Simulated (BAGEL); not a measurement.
# A workflow on singlet C2H5FNSi+

We compute a single-point energy (singlet C2H5FNSi+, HF/6-31G*), then the energy (doublet C2H5FNSi, NEVPT2(3,3)/6-31G*), then the energy (doublet C2H5FNSi, CASPT2(3,3)/6-31G*) of C2H5FNSi. 

The calculation is run with BAGEL 1.2.2.

3 further runs of the same task are left out: 3 set aside as unsound or not needed.

## 1. The molecule

C2H5FNSi+ has 10 atoms, charge +1, and is taken as a singlet. SMILES of the parent species: `C=C[Si](N)F`. The coordinates come from a PBE0-D4/def2-TZVP relaxation. This is one conformer, not always the lowest. That shape belongs to the parent species and isn't relaxed for this state.

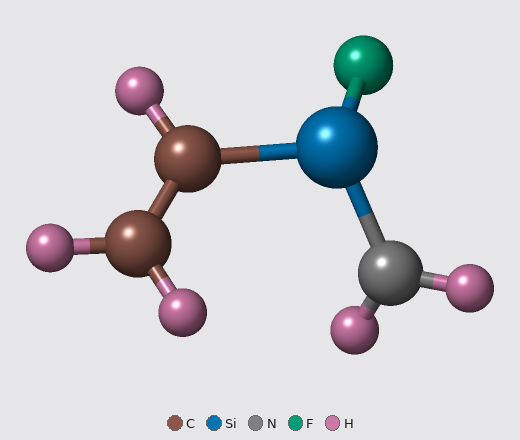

Viewed from a chosen angle; carbon brown, silicon blue, nitrogen grey, fluorine teal, hydrogen pink.

## 2. A single-point energy at HF/6-31G(d) (density fitting with svp-jkfit, spherical functions) (run 1)

calc.json

```json
{ "bagel" : [

{
  "title" : "molecule",
  "basis" : "6-31gs.json",
  "df_basis" : "svp-jkfit",
  "angstrom" : true,
  "geometry" : [
    { "atom" : "C", "xyz" : [      -0.738330,       1.181220,      -0.941921 ] },
    { "atom" : "C", "xyz" : [      -0.674230,      -0.150380,      -0.917021 ] },
    { "atom" : "Si", "xyz" : [       0.665970,      -1.076580,      -0.046221 ] },
    { "atom" : "N", "xyz" : [       1.160270,      -0.186980,       1.316679 ] },
    { "atom" : "F", "xyz" : [       0.086670,      -2.544280,       0.286279 ] },
    { "atom" : "H", "xyz" : [      -1.512500,       1.711600,      -1.489100 ] },
    { "atom" : "H", "xyz" : [      -0.013930,       1.795420,      -0.414621 ] },
    { "atom" : "H", "xyz" : [      -1.408330,      -0.721480,      -1.482221 ] },
    { "atom" : "H", "xyz" : [       2.016570,      -0.382480,       1.806079 ] },
    { "atom" : "H", "xyz" : [       0.500870,       0.322920,       1.884879 ] }
  ]
},

{
  "title" : "hf",
  "charge" : 1
},

{
  "title" : "print",
  "file" : "orbitals.molden",
  "orbitals" : true
}

]}
```

The basis set 6-31G* is read from a file made from the Basis Set Exchange's data (not shown).

On the command line:

```console
BAGEL_NUM_THREADS=1 BAGEL calc.json > calc.out
```

Log:

```text
* using 1 threads per process

  ===============================================================
  ===============================================================

  *** Geometry ***

  { "atom" : "C", "xyz" : [     -1.395241,      2.232182,     -1.779973 ] },
  { "atom" : "C", "xyz" : [     -1.274110,     -0.284177,     -1.732919 ] },
  { "atom" : "Si", "xyz" : [      1.258501,     -2.034441,     -0.087345 ] },
  { "atom" : "N", "xyz" : [      2.192593,     -0.353341,      2.488163 ] },
  { "atom" : "F", "xyz" : [      0.163783,     -4.807992,      0.540989 ] },
  { "atom" : "H", "xyz" : [     -2.858211,      3.234455,     -2.813991 ] },
  { "atom" : "H", "xyz" : [     -0.026324,      3.392852,     -0.783520 ] },
  { "atom" : "H", "xyz" : [     -2.661358,     -1.363400,     -2.800992 ] },
  { "atom" : "H", "xyz" : [      3.810765,     -0.722782,      3.412995 ] },
  { "atom" : "H", "xyz" : [      0.946507,      0.610230,      3.561905 ] },

  Number of auxiliary basis functions:      522

  Since a DF basis is specified, we compute 2- and 3-index integrals:
    o Being stored without compression. Storage requirement is 0.029 GB

  Number of basis functions:       84
  Number of electrons      :       47

    * METHOD: MOLECULE                             0.25

  *** RHF ***

  === Nuclear Repulsion ===
   219.1516031893

      * DIIS with orbital gradients will be used.

  === RHF iteration (6-31gs.json) ===
      0       -520.92847670          0.02192439           0.06
      1       -521.11239134          0.01324412           0.06
      2       -521.19607983          0.00173057           0.06
      3       -521.19833779          0.00064349           0.06
      4       -521.19863883          0.00019965           0.07
      5       -521.19870948          0.00008633           0.06
      6       -521.19872259          0.00004062           0.06
      7       -521.19872559          0.00001286           0.06
      8       -521.19872590          0.00000473           0.06
      9       -521.19872592          0.00000249           0.06
     10       -521.19872593          0.00000099           0.06
     11       -521.19872593          0.00000043           0.06
     12       -521.19872593          0.00000017           0.06
     13       -521.19872593          0.00000008           0.06
     14       -521.19872593          0.00000004           0.06
     15       -521.19872593          0.00000002           0.06
     16       -521.19872593          0.00000001           0.06
     17       -521.19872593          0.00000000           0.06
    * SCF iteration converged.

    * Permanent dipole moment:
           (   -0.919584,    -0.945810,     0.290770) a.u.

    * METHOD: HF                                   1.26

    * METHOD: PRINT                                0.01

  ===============================================================
```

Wall time 1.7 s (1 thread of Arm Neoverse V2, shared host); peak memory 0.15 GiB.

## 3. Doublet neutral C2H5FNSi: a single-point energy at NEVPT2(3,3)/6-31G(d) (density fitting with svp-jkfit, spherical functions) (run 2)

input.json

```json
{ "bagel" : [

{
  "title" : "molecule",
  "basis" : "6-31gs.json",
  "df_basis" : "svp-jkfit",
  "angstrom" : true,
  "geometry" : [
    { "atom" : "C", "xyz" : [   -0.738330,    1.181220,   -0.941921 ] },
    { "atom" : "C", "xyz" : [   -0.674230,   -0.150380,   -0.917021 ] },
    { "atom" : "Si", "xyz" : [    0.665970,   -1.076580,   -0.046221 ] },
    { "atom" : "N", "xyz" : [    1.160270,   -0.186980,    1.316679 ] },
    { "atom" : "F", "xyz" : [    0.086670,   -2.544280,    0.286279 ] },
    { "atom" : "H", "xyz" : [   -1.512500,    1.711600,   -1.489100 ] },
    { "atom" : "H", "xyz" : [   -0.013930,    1.795420,   -0.414621 ] },
    { "atom" : "H", "xyz" : [   -1.408330,   -0.721480,   -1.482221 ] },
    { "atom" : "H", "xyz" : [    2.016570,   -0.382480,    1.806079 ] },
    { "atom" : "H", "xyz" : [    0.500870,    0.322920,    1.884879 ] }
  ]
},
{ "title" : "hf", "charge" : 1 },
{ "title" : "casscf", "nstate" : 1, "nact" : 3, "nclosed" : 22, "nspin" : 1, "active" : [19, 24, 34], "maxiter" : 200, "natocc" : true },
{
  "title" : "nevpt2",
  "nstate" : 1,
  "nact" : 3,
  "nclosed" : 22,
  "nspin" : 1,
  "active" : [19, 24, 34],
  "maxiter" : 200,
  "natocc" : true,
  "ncore" : 9
},
{ "title" : "print", "file" : "orbitals.molden", "orbitals" : true }

]}
```

The basis set 6-31G* is read from a file made from the Basis Set Exchange's data (not shown).

On the command line:

```console
BAGEL_NUM_THREADS=1 BAGEL input.json > input.out
```

Log:

```text
* using 1 threads per process

  ===============================================================
  ===============================================================

  *** Geometry ***

  { "atom" : "C", "xyz" : [     -1.395241,      2.232182,     -1.779973 ] },
  { "atom" : "C", "xyz" : [     -1.274110,     -0.284177,     -1.732919 ] },
  { "atom" : "Si", "xyz" : [      1.258501,     -2.034441,     -0.087345 ] },
  { "atom" : "N", "xyz" : [      2.192593,     -0.353341,      2.488163 ] },
  { "atom" : "F", "xyz" : [      0.163783,     -4.807992,      0.540989 ] },
  { "atom" : "H", "xyz" : [     -2.858211,      3.234455,     -2.813991 ] },
  { "atom" : "H", "xyz" : [     -0.026324,      3.392852,     -0.783520 ] },
  { "atom" : "H", "xyz" : [     -2.661358,     -1.363400,     -2.800992 ] },
  { "atom" : "H", "xyz" : [      3.810765,     -0.722782,      3.412995 ] },
  { "atom" : "H", "xyz" : [      0.946507,      0.610230,      3.561905 ] },

  Number of auxiliary basis functions:      522

  Since a DF basis is specified, we compute 2- and 3-index integrals:
    o Being stored without compression. Storage requirement is 0.029 GB

  Number of basis functions:       84
  Number of electrons      :       47

    * METHOD: MOLECULE                             0.25

  *** RHF ***

  === Nuclear Repulsion ===
   219.1516031893

      * DIIS with orbital gradients will be used.

  === RHF iteration (6-31gs.json) ===
      0       -520.92847670          0.02192439           0.06
      1       -521.11239134          0.01324412           0.06
      2       -521.19607983          0.00173057           0.06
      3       -521.19833779          0.00064349           0.06
      4       -521.19863883          0.00019965           0.06
      5       -521.19870948          0.00008633           0.06
      6       -521.19872259          0.00004062           0.07
      7       -521.19872559          0.00001286           0.06
      8       -521.19872590          0.00000473           0.06
      9       -521.19872592          0.00000249           0.06
     10       -521.19872593          0.00000099           0.06
     11       -521.19872593          0.00000043           0.06
     12       -521.19872593          0.00000017           0.06
     13       -521.19872593          0.00000008           0.06
     14       -521.19872593          0.00000004           0.06
     15       -521.19872593          0.00000002           0.06
     16       -521.19872593          0.00000001           0.06
     17       -521.19872593          0.00000000           0.06
    * SCF iteration converged.

    * Permanent dipole moment:
           (   -0.919584,    -0.945810,     0.290770) a.u.

    * METHOD: HF                                   1.29

  ---------------------------
      CASSCF calculation
  ---------------------------

    ==== Active orbitals : =====
         Orbital 19
         Orbital 24
         Orbital 34
    ============================

    * nstate   :      1
    * nclosed  :     22
    * nact     :      3
    * nvirt    :     59
  === CASSCF iteration (6-31gs.json) ===

    * Using the second-order algorithm

      0  0      -521.43886615     1.33e-02      0.03

      1  0      -521.47668246     8.41e-04      0.37

      2  0      -521.47780285     1.54e-04      0.38

      3  0      -521.49047354     7.22e-04      0.32

      4  0      -521.49256781     1.54e-04      0.37

      5  0      -521.49261703     2.10e-05      0.37

      6  0      -521.49261760     4.40e-06      0.38

      7  0      -521.49261761     9.99e-07      0.38

      8  0      -521.49261761     2.45e-07      0.39

      9  0      -521.49261761     6.19e-08      0.35

     10  0      -521.49261761     1.59e-08      0.34

     11  0      -521.49261761     4.10e-09      0.31

    * Second-order optimization converged. *

     guess   0:   closed 1..                  open .1.

  === FCI iteration ===

      0  0      -521.47669013     5.81e-02      0.00
      1  0      -521.49261286     8.50e-04      0.00
      2  0      -521.49261755     9.87e-05      0.00
      3  0      -521.49261761     4.04e-06      0.00
      4  0      -521.49261761     2.31e-07      0.00
      5  0      -521.49261761     1.88e-09      0.00
      6  0 *    -521.49261761     1.40e-11      0.00

     * ci vector, state   0, <S^2> = 0.7500
       2a.     0.9958506138
       .a2     0.0908838698

    * METHOD: CASSCF                               4.13

    * freezing 9 orbitals

  === DF-NEVPT2 calculation ===

    * 3-index integral transformation done
    * assembly done

      NEVPT2 correlation energy:   -0.6314840112      0.19

          (+0)     -0.5532809923
          (+0)'    -0.0153065108
          (+1)     -0.0159686680
          (+1)'    -0.0001143234
          (+2)     -0.0001449036
          (-1)     -0.0400964105
          (-1)'    -0.0002787726
          (-2)     -0.0062934300

      NEVPT2 total energy:       -522.1241016224

    * METHOD: NEVPT2                               0.32

    * METHOD: PRINT                                0.01

  ===============================================================
```

It took 6.3 s on 1 thread of Arm Neoverse V2, shared host; peak memory 0.15 GiB.

## 4. Doublet neutral C2H5FNSi: the energy at CASPT2(3,3)/6-31G(d) (density fitting with svp-jkfit, spherical functions) (run 3)

input.json: that of step 3 with these lines changed.

```diff
@@ -22,14 +22,4 @@
 { "title" : "casscf", "nstate" : 1, "nact" : 3, "nclosed" : 22, "nspin" : 1, "active" : [19, 24, 34], "maxiter" : 200, "natocc" : true },
-{
-  "title" : "nevpt2",
-  "nstate" : 1,
-  "nact" : 3,
-  "nclosed" : 22,
-  "nspin" : 1,
-  "active" : [19, 24, 34],
-  "maxiter" : 200,
-  "natocc" : true,
-  "ncore" : 9
-},
-{ "title" : "print", "file" : "orbitals.molden", "orbitals" : true }
+{ "title" : "print", "file" : "orbitals.molden", "orbitals" : true },
+{ "title" : "smith", "method" : "caspt2", "ms" : true, "xms" : true, "sssr" : true, "shift" : 0.2, "shift_imag" : true, "ncore" : 9 }
```

The basis set 6-31G* is read from a file made from the Basis Set Exchange's data (not shown).

On the command line:

```console
BAGEL_NUM_THREADS=1 BAGEL input.json > input.out
```

Log:

```text
* using 1 threads per process

  ===============================================================
  ===============================================================

  *** Geometry ***

  { "atom" : "C", "xyz" : [     -1.395241,      2.232182,     -1.779973 ] },
  { "atom" : "C", "xyz" : [     -1.274110,     -0.284177,     -1.732919 ] },
  { "atom" : "Si", "xyz" : [      1.258501,     -2.034441,     -0.087345 ] },
  { "atom" : "N", "xyz" : [      2.192593,     -0.353341,      2.488163 ] },
  { "atom" : "F", "xyz" : [      0.163783,     -4.807992,      0.540989 ] },
  { "atom" : "H", "xyz" : [     -2.858211,      3.234455,     -2.813991 ] },
  { "atom" : "H", "xyz" : [     -0.026324,      3.392852,     -0.783520 ] },
  { "atom" : "H", "xyz" : [     -2.661358,     -1.363400,     -2.800992 ] },
  { "atom" : "H", "xyz" : [      3.810765,     -0.722782,      3.412995 ] },
  { "atom" : "H", "xyz" : [      0.946507,      0.610230,      3.561905 ] },

  Number of auxiliary basis functions:      522

  Since a DF basis is specified, we compute 2- and 3-index integrals:
    o Being stored without compression. Storage requirement is 0.029 GB

  Number of basis functions:       84
  Number of electrons      :       47

    * METHOD: MOLECULE                             0.25

  *** RHF ***

  === Nuclear Repulsion ===
   219.1516031893

      * DIIS with orbital gradients will be used.

  === RHF iteration (6-31gs.json) ===
      0       -520.92847670          0.02192439           0.07
      1       -521.11239134          0.01324412           0.07
      2       -521.19607983          0.00173057           0.06
      3       -521.19833779          0.00064349           0.06
      4       -521.19863883          0.00019965           0.06
      5       -521.19870948          0.00008633           0.06
      6       -521.19872259          0.00004062           0.06
      7       -521.19872559          0.00001286           0.07
      8       -521.19872590          0.00000473           0.06
      9       -521.19872592          0.00000249           0.07
     10       -521.19872593          0.00000099           0.06
     11       -521.19872593          0.00000043           0.07
     12       -521.19872593          0.00000017           0.07
     13       -521.19872593          0.00000008           0.07
     14       -521.19872593          0.00000004           0.07
     15       -521.19872593          0.00000002           0.06
     16       -521.19872593          0.00000001           0.06
     17       -521.19872593          0.00000000           0.06
    * SCF iteration converged.

    * Permanent dipole moment:
           (   -0.919584,    -0.945810,     0.290770) a.u.

    * METHOD: HF                                   1.32

  ---------------------------
      CASSCF calculation
  ---------------------------

    ==== Active orbitals : =====
         Orbital 19
         Orbital 24
         Orbital 34
    ============================

    * nstate   :      1
    * nclosed  :     22
    * nact     :      3
    * nvirt    :     59
  === CASSCF iteration (6-31gs.json) ===

    * Using the second-order algorithm

      0  0      -521.43886615     1.33e-02      0.03

      1  0      -521.47668246     8.41e-04      0.39

      2  0      -521.47780285     1.54e-04      0.40

      3  0      -521.49047354     7.22e-04      0.31

      4  0      -521.49256781     1.54e-04      0.37

      5  0      -521.49261703     2.10e-05      0.38

      6  0      -521.49261760     4.40e-06      0.38

      7  0      -521.49261761     9.99e-07      0.37

      8  0      -521.49261761     2.45e-07      0.40

      9  0      -521.49261761     6.19e-08      0.35

     10  0      -521.49261761     1.59e-08      0.32

     11  0      -521.49261761     4.10e-09      0.32

    * Second-order optimization converged. *

     guess   0:   closed 1..                  open .1.

  === FCI iteration ===

      0  0      -521.47669013     5.81e-02      0.00
      1  0      -521.49261286     8.50e-04      0.00
      2  0      -521.49261755     9.87e-05      0.00
      3  0      -521.49261761     4.04e-06      0.00
      4  0      -521.49261761     2.31e-07      0.00
      5  0      -521.49261761     1.88e-09      0.00
      6  0 *    -521.49261761     1.40e-11      0.00

     * ci vector, state   0, <S^2> = 0.7500
       2a.     0.9958506138
       .a2     0.0908838698

    * METHOD: CASSCF                               4.19

    * METHOD: PRINT                                0.01

  === SMITH program ===

    * freezing 9 orbitals

    * Approximate memory requirement for SMITH calulation per MPI process:
      o Storage requirement for T-amplitude, lambda, and residual is 0.03 GB
      o Storage requirement for MO integrals is 0.01 GB
    * Calculating and saving rdm4f

    * Zeroth order energy : state  0       -1.3854663492

    * CASPT2 iteration is performed using orthogonal basis

      -------------------------------------------  CASPT2 iteration  ---------------------------------------------------
       #      aibj      arbs      arbi      airj      risj      airs      arst      rist         Etot      error   time
      ------------------------------------------------------------------------------------------------------------------

       0  -0.55206  -0.00763  -0.04280  -0.01788  -0.00022  -0.01380  -0.00029  -0.00011   -0.6347857  0.0015249   0.09
       1  -0.55233  -0.00770  -0.04291  -0.01805  -0.00024  -0.01426  -0.00031  -0.00012   -0.6359092  0.0003126   0.08
       2  -0.55236  -0.00770  -0.04291  -0.01805  -0.00024  -0.01427  -0.00031  -0.00012   -0.6359611  0.0000647   0.08
       3  -0.55235  -0.00770  -0.04291  -0.01805  -0.00024  -0.01428  -0.00031  -0.00012   -0.6359631  0.0000162   0.08
       4  -0.55235  -0.00770  -0.04291  -0.01805  -0.00024  -0.01428  -0.00031  -0.00012   -0.6359632  0.0000043   0.09
       5  -0.55235  -0.00770  -0.04291  -0.01805  -0.00024  -0.01428  -0.00031  -0.00012   -0.6359632  0.0000010   0.09

      ------------------------------------------------------------------------------------------------------------------

    * CASPT2 energy : state  0     -522.1317754664
        w/o shift correction       -522.1285808185
        reference weight              0.8307912919

    * METHOD: SMITH                                0.76

  ===============================================================
```

Run time: 6.9 s. Hardware: 1 thread of Arm Neoverse V2, shared host; peak memory 0.23 GiB.

## 5. Results

| quantity | value |
| --- | --- |
| run 1, HF/6-31G*: total energy | -521.19873 Eh |
| run 1, HF/6-31G*: HOMO energy | -16.09 eV |
| run 1, HF/6-31G*: LUMO energy | -6.52 eV |
| run 1, HF/6-31G*: HOMO–LUMO gap | 9.57 eV |
| doublet neutral C2H5FNSi, run 2: total energy | -522.12410 Eh |
| doublet neutral C2H5FNSi, run 3: total energy | -522.13178 Eh |
